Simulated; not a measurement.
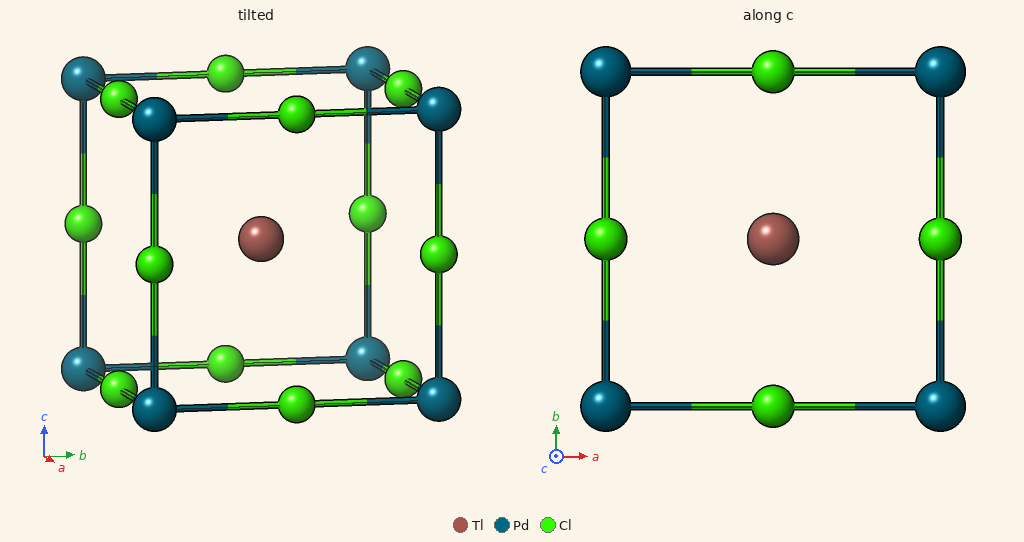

A ball-and-stick rendering, viewed slightly off an axis and along the c axis. One conventional unit cell is framed, with atoms on its boundary repeated.

TlPdCl3, cubic perovskite, space group Pm-3m (No. 221), a = 4.976 Å, b = 4.976 Å, c = 4.976 Å, α = 90.00°, β = 90.00°, γ = 90.00°. The starting point was a structure type filled with these elements by a generator (whether the compound takes this form wasn't checked). Earlier steps of the study may have refined or changed the cell and positions. A calculation with the program used it as input.

This one geometry was computed with an electronic-structure code (DFT, plane waves, PAW) at four levels of theory: r2SCAN, PBE, PBE with spin-orbit coupling and LDA.

Question: Which level gives the highest pressure at this volume, and what does that say about its equilibrium volume?

Answer: Highest: PBE (0.0 GPa) and PBE with spin-orbit coupling (-0.1 GPa), which points to the largest equilibrium volume. Lowest, with the smallest volume: LDA (-5.6 GPa). Levels within 0.5 GPa of each other can't be told apart.

Question: How does the band gap change with the level of theory?

Answer: All levels give a metal.

Question: Collect the results in a table.

Answer:
| level | cutoff (eV) | k-mesh of the run's cell | gap (eV) | pressure (GPa) |
| --- | --- | --- | --- | --- |
| r2SCAN | 500 | 8×8×8 | metal | -1.6 |
| PBE | 420 | 8×8×8 | metal | 0.0 |
| PBE with spin-orbit coupling | 420 | 8×8×8 | metal | -0.1 |
| LDA | 420 | 8×8×8 | metal | -5.6 |

Gaps are taken on the k-mesh, the band path or extra points of each run.

Run times: 4 timed runs behind this (inputs of 5 atoms) took 35 to 64 s of wall time each, on one thread of Intel Xeon 6975P-C (Granite Rapids). For example: LDA single point, 37 s; r2SCAN single point, 49 s; PBE single point with spin-orbit coupling, 64 s. The times give a sense of scale, and aren't a controlled comparison. The hosts were shared, so the times are rough. The program was a development build.
